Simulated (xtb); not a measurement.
## SiNH3: geometry relaxation (part 1 of 3)

- system: SiNH3
- method: GFN1-xTB (xtb 6.7.1 later snapshot)

The geometry comes from this level: GFN2-xTB.

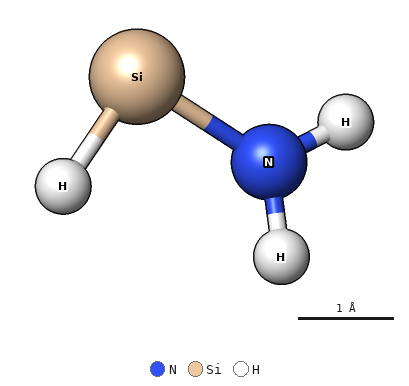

The input geometry (ball-and-stick view, seen at a tilt).

### The input (geom.xyz)
```
5
H3NSi
N     -0.29868    -0.46927     0.12294
Si     0.00545     1.19502     0.38973
H      0.18907    -1.06754    -0.52920
H     -1.00951    -0.97757     0.62072
H      1.11366     1.31936    -0.60419
```

Hardware: 1 thread of Arm Neoverse V2, 24 GiB of memory available, shared host.

Run as:
```bash
xtb geom.xyz --chrg 0 --gfn 1 --ohess vtight -P 1 > run.log
```

### The program's output
```
* xtb version 6.7.1
   ID    Z sym.   atoms
    1    7 N      1
    2   14 Si     2
    3    1 H      3-5

           -------------------------------------------------
          |                Calculation Setup                |
           -------------------------------------------------

          program call               : xtb geom.xyz --chrg 0 --gfn 1 --ohess vtight -P 1
          coordinate file            : geom.xyz
          omp threads                :                     1

           -------------------------------------------------
          |                 G F N 1 - x T B                 |
           -------------------------------------------------

      * Hamiltonian:
        H0-scaling (s, p, d)           1.850000    2.250000    2.000000
        zeta-weighting                 0.000000
      * Dispersion:
        s8                             2.400000
        a1                             0.630000
        a2                             5.000000
        s9                             0.000000
      * Repulsion:
        kExp                           1.500000
        rExp                           1.000000
      * Coulomb:
        alpha                          2.000000
        third order                    atomic
        anisotropic                    false
      * Halogen bond correction:
        rad-scale                      1.300000
        damping                        0.440000

          ...................................................
          :                      SETUP                      :
          :.................................................:
          :  # basis functions                  20          :
          :  # atomic orbitals                  19          :
          :  # shells                           11          :
          :  # electrons                        12          :
          :  # halogen bonds                     0          :
          :  max. iterations                   250          :
          :  Hamiltonian                  GFN1-xTB          :
          :  restarted?                      false          :
          :  GBSA solvation                  false          :
          :  PC potential                    false          :
          :  electronic temp.          300.0000000     K    :
          :  accuracy                    1.0000000          :
          :  -> integral cutoff          0.2500000E+02      :
          :  -> integral neglect         0.1000000E-07      :
          :  -> SCF convergence          0.1000000E-05 Eh   :
          :  -> wf. convergence          0.2000000E-04 e    :
          :  Broyden damping             0.4000000          :
          :  net charge                          0          :
          :  unpaired electrons                  0          :
          ...................................................

 iter      E             dE          RMSdq      gap      omega  full diag
   1     -6.6617460 -0.666175E+01  0.512E+00    3.40       0.0  T
   2     -6.6950756 -0.333297E-01  0.342E+00    3.24       1.0  T
   3     -6.6958673 -0.791692E-03  0.138E+00    3.15       1.0  T
   4     -6.6959091 -0.418044E-04  0.167E-01    3.11       1.0  T
   5     -6.6959400 -0.308709E-04  0.284E-02    3.13       1.6  T
   6     -6.6959426 -0.259568E-05  0.135E-02    3.13       3.3  T
   7     -6.6959431 -0.496486E-06  0.996E-04    3.13      44.9  T
   8     -6.6959431 -0.285763E-08  0.430E-04    3.13     104.1  T
   9     -6.6959431 -0.564895E-09  0.464E-05    3.13     964.6  T
  10     -6.6959431 -0.609823E-11  0.139E-06    3.13   32278.6  T

   *** convergence criteria satisfied after 10 iterations ***

         #    Occupation            Energy/Eh            Energy/eV
      -------------------------------------------------------------
         1        2.0000           -0.7305764             -19.8800
         2        2.0000           -0.5532135             -15.0537
         3        2.0000           -0.5391513             -14.6711
         4        2.0000           -0.4561636             -12.4128
         5        2.0000           -0.4156091             -11.3093
         6        2.0000           -0.3538578              -9.6290 (HOMO)
         7                         -0.2387182              -6.4959 (LUMO)
         8                         -0.1672002              -4.5497
         9                         -0.1146790              -3.1206
        10                         -0.0827307              -2.2512
        11                         -0.0668067              -1.8179
       ...                                ...                  ...
        19                          1.2536030              34.1123
      -------------------------------------------------------------
                  HL-Gap            0.1151396 Eh            3.1331 eV
             Fermi-level           -0.2962880 Eh           -8.0624 eV

 SCC (total)                   0 d,  0 h,  0 min,  0.002 sec
 SCC setup                      ...        0 min,  0.000 sec (  1.922%)
 Dispersion                     ...        0 min,  0.000 sec (  0.881%)
 classical contributions        ...        0 min,  0.000 sec (  0.163%)
 integral evaluation            ...        0 min,  0.000 sec ( 22.402%)
 iterations                     ...        0 min,  0.001 sec ( 40.818%)
 molecular gradient             ...        0 min,  0.001 sec ( 29.812%)
 printout                       ...        0 min,  0.000 sec (  3.568%)

         :::::::::::::::::::::::::::::::::::::::::::::::::::::
         ::                     SUMMARY                     ::
         :::::::::::::::::::::::::::::::::::::::::::::::::::::
         :: total energy              -6.635421353153 Eh    ::
         :: gradient norm              0.015942608872 Eh/a0 ::
         :: HOMO-LUMO gap              3.133107785016 eV    ::
         ::.................................................::
         :: SCC energy                -6.695943104178 Eh    ::
         :: -> electrostatic           0.019245211077 Eh    ::
         :: repulsion energy           0.061467641928 Eh    ::
         :: dispersion energy         -0.000945890902 Eh    ::
         :: halogen bond corr.         0.000000000000 Eh    ::
         :: add. restraining           0.000000000000 Eh    ::
         :: total charge               0.000000000000 e     ::
         :::::::::::::::::::::::::::::::::::::::::::::::::::::

      -----------------------------------------------------------
     |                   =====================                   |
     |                        A N C O P T                        |
     |                   =====================                   |
     |               Approximate Normal Coordinate               |
     |                Rational Function Optimizer                |
      -----------------------------------------------------------

          ...................................................
          :                      SETUP                      :
          :.................................................:
          :   optimization level         verytight          :
          :   max. optcycles                   200          :
          :   ANC micro-cycles                  20          :
          :   degrees of freedom                 9          :
          :.................................................:
          :   RF solver                   davidson          :
          :   write xtbopt.log                true          :
          :   linear?                        false          :
          :   energy convergence         0.1000000E-06 Eh   :
          :   grad. convergence          0.2000000E-03 Eh/α :
          :   maximum RF displ.          1.0000000          :
          :   Hlow (freq-cutoff)         0.1000000E-01      :
          :   Hmax (freq-cutoff)         5.0000000          :
          :   S6 in model hess.         20.0000000          :
          ...................................................

generating ANC from exact Hessian ...
Using Lindh-Hessian (1995)
 Shifting diagonal of input Hessian by    2.5874270580065585E-003
 Lowest  eigenvalues of input Hessian
    0.000000    0.000000    0.000000    0.000000    0.000000    0.000000
    0.010000    0.017671    0.021487    0.144542    0.271117    0.465168
    0.553332    1.413078    1.644140
 Highest eigenvalues
    0.144542    0.271117    0.465168    0.553332    1.413078    1.644140

........................................................................
.............................. CYCLE    1 ..............................
........................................................................

 iter      E             dE          RMSdq      gap      omega  full diag
   1     -6.6959431 -0.669594E+01  0.147E-06    3.13       0.0  T
   2     -6.6959431 -0.621725E-14  0.398E-07    3.13  100000.0  T
   3     -6.6959431  0.177636E-14  0.229E-07    3.13  100000.0  T
     SCC iter.                  ...        0 min,  0.000 sec
     gradient                   ...        0 min,  0.001 sec
 * total energy  :    -6.6354214 Eh     change        0.5329071E-14 Eh
   gradient norm :     0.0159426 Eh/α   predicted     0.0000000E+00 (-100.00%)
   displ. norm   :     0.2103433 α      lambda       -0.1536936E-02
   maximum displ.:     0.2060129 α      in ANC's #3, #5, #4, ...

........................................................................
.............................. CYCLE    2 ..............................
........................................................................

 iter      E             dE          RMSdq      gap      omega  full diag
   1     -6.6950212 -0.669502E+01  0.141E-01    3.23       0.0  T
   2     -6.6950270 -0.572098E-05  0.654E-02    3.22       1.0  T
   3     -6.6950278 -0.806280E-06  0.127E-02    3.22       3.5  T
   4     -6.6950278 -0.181743E-07  0.417E-03    3.22      10.7  T
   5     -6.6950278 -0.218349E-08  0.506E-04    3.22      88.4  T
   6     -6.6950278 -0.255761E-09  0.271E-05    3.22    1650.1  T
   7     -6.6950278 -0.164491E-11  0.729E-06    3.22    6137.8  T
     SCC iter.                  ...        0 min,  0.000 sec
     gradient                   ...        0 min,  0.001 sec
 * total energy  :    -6.6359355 Eh     change       -0.5141765E-03 Eh
   gradient norm :     0.0062026 Eh/α   predicted    -0.8024653E-03 (  56.07%)
   displ. norm   :     0.0826735 α      lambda       -0.3478567E-03
   maximum displ.:     0.0808535 α      in ANC's #3, #5, #4, ...

........................................................................
.............................. CYCLE    3 ..............................
........................................................................

 iter      E             dE          RMSdq      gap      omega  full diag
   1     -6.6948411 -0.669484E+01  0.196E-02    3.19       0.0  T
   2     -6.6948421 -0.103502E-05  0.104E-02    3.19       4.3  T
   3     -6.6948421 -0.379575E-07  0.386E-03    3.19      11.6  T
   4     -6.6948421 -0.305015E-08  0.944E-04    3.19      47.4  T
   5     -6.6948421 -0.175494E-09  0.124E-04    3.19     361.4  T
   6     -6.6948421 -0.150759E-10  0.171E-05    3.19    2620.7  T
     SCC iter.                  ...        0 min,  0.000 sec
     gradient                   ...        0 min,  0.001 sec
 * total energy  :    -6.6361378 Eh     change       -0.2022380E-03 Eh
   gradient norm :     0.0028047 Eh/α   predicted    -0.1751154E-03 ( -13.41%)
   displ. norm   :     0.0228469 α      lambda       -0.4641696E-04
   maximum displ.:     0.0148402 α      in ANC's #5, #3, #2, ...

........................................................................
.............................. CYCLE    4 ..............................
........................................................................

 iter      E             dE          RMSdq      gap      omega  full diag
   1     -6.6943818 -0.669438E+01  0.153E-02    3.19       0.0  T
   2     -6.6943822 -0.486544E-06  0.583E-03    3.19       7.7  T
   3     -6.6943823 -0.100134E-07  0.271E-03    3.19      16.5  T
   4     -6.6943823 -0.132226E-08  0.333E-04    3.19     134.4  T
   5     -6.6943823 -0.827152E-10  0.100E-04    3.19     446.3  T
   6     -6.6943823 -0.179501E-11  0.312E-06    3.19   14337.9  T
     SCC iter.                  ...        0 min,  0.000 sec
     gradient                   ...        0 min,  0.001 sec
 * total energy  :    -6.6361643 Eh     change       -0.2654567E-04 Eh
   gradient norm :     0.0011334 Eh/α   predicted    -0.2322079E-04 ( -12.53%)
   displ. norm   :     0.0351845 α      lambda       -0.1340939E-04
   maximum displ.:     0.0275561 α      in ANC's #2, #1, #5, ...

........................................................................
.............................. CYCLE    5 ..............................
........................................................................

 iter      E             dE          RMSdq      gap      omega  full diag
   1     -6.6940173 -0.669402E+01  0.110E-02    3.19       0.0  T
   2     -6.6940175 -0.175192E-06  0.512E-03    3.19       8.7  T
   3     -6.6940175 -0.588522E-08  0.203E-03    3.19      22.1  T
   4     -6.6940175 -0.652727E-09  0.274E-04    3.19     163.2  T
   5     -6.6940175 -0.379607E-10  0.797E-05    3.19     560.9  T
   6     -6.6940175 -0.201084E-11  0.340E-06    3.19   13172.4  T
     SCC iter.                  ...        0 min,  0.000 sec
     gradient                   ...        0 min,  0.001 sec
 * total energy  :    -6.6361480 Eh     change        0.1628075E-04 Eh
   gradient norm :     0.0017784 Eh/α   predicted    -0.6709791E-05 (-141.21%)
   displ. norm   :     0.0283392 α      lambda       -0.2765000E-04
   maximum displ.:     0.0233971 α      in ANC's #2, #1, #5, ...

........................................................................
.............................. CYCLE    6 ..............................
........................................................................

 iter      E             dE          RMSdq      gap      omega  full diag
   1     -6.6942819 -0.669428E+01  0.737E-03    3.19       0.0  T
   2     -6.6942820 -0.893499E-07  0.285E-03    3.19      15.7  T
   3     -6.6942820 -0.188727E-08  0.125E-03    3.19      35.6  T
   4     -6.6942820 -0.254424E-09  0.174E-04    3.19     257.1  T
   5     -6.6942820 -0.104592E-10  0.413E-05    3.19    1083.1  T
     SCC iter.                  ...        0 min,  0.000 sec
     gradient                   ...        0 min,  0.001 sec
 * total energy  :    -6.6361682 Eh     change       -0.2014242E-04 Eh
   gradient norm :     0.0004386 Eh/α   predicted    -0.1383153E-04 ( -31.33%)
   displ. norm   :     0.0030524 α      lambda       -0.5166489E-06
   maximum displ.:     0.0021109 α      in ANC's #5, #2, #3, ...

........................................................................
.............................. CYCLE    7 ..............................
........................................................................

 iter      E             dE          RMSdq      gap      omega  full diag
   1     -6.6943561 -0.669436E+01  0.385E-03    3.19       0.0  T
   2     -6.6943561 -0.219859E-07  0.136E-03    3.19      32.8  T
   3     -6.6943561 -0.492429E-09  0.588E-04    3.19      76.1  T
   4     -6.6943561 -0.590088E-10  0.899E-05    3.19     497.4  T
   5     -6.6943561 -0.297273E-11  0.209E-05    3.19    2142.5  T
     SCC iter.                  ...        0 min,  0.000 sec
     gradient                   ...        0 min,  0.001 sec
 * total energy  :    -6.6361684 Eh     change       -0.2668744E-06 Eh
   gradient norm :     0.0001858 Eh/α   predicted    -0.2574277E-06 (  -3.54%)
   displ. norm   :     0.0012696 α      lambda       -0.1079308E-06
   maximum displ.:     0.0008394 α      in ANC's #5, #3, #4, ...

........................................................................
.............................. CYCLE    8 ..............................
........................................................................

 iter      E             dE          RMSdq      gap      omega  full diag
   1     -6.6943392 -0.669434E+01  0.601E-04    3.19       0.0  T
   2     -6.6943392 -0.142628E-09  0.325E-04    3.19     137.7  T
   3     -6.6943392 -0.204405E-10  0.434E-05    3.19    1031.5  T
   4     -6.6943392 -0.542677E-12  0.164E-05    3.19    2720.3  T
     SCC iter.                  ...        0 min,  0.000 sec
     gradient                   ...        0 min,  0.001 sec
 * total energy  :    -6.6361685 Eh     change       -0.1062459E-06 Eh
   gradient norm :     0.0000843 Eh/α   predicted    -0.5408180E-07 ( -49.10%)
   displ. norm   :     0.0010327 α      lambda       -0.3767659E-07
   maximum displ.:     0.0008061 α      in ANC's #4, #3, #5, ...

........................................................................
.............................. CYCLE    9 ..............................
........................................................................
```

Run time: the xtb run behind this (5 atoms in its input) took 0.07 s of wall time on one thread of Arm Neoverse V2. The machine was shared, so the time is rough.
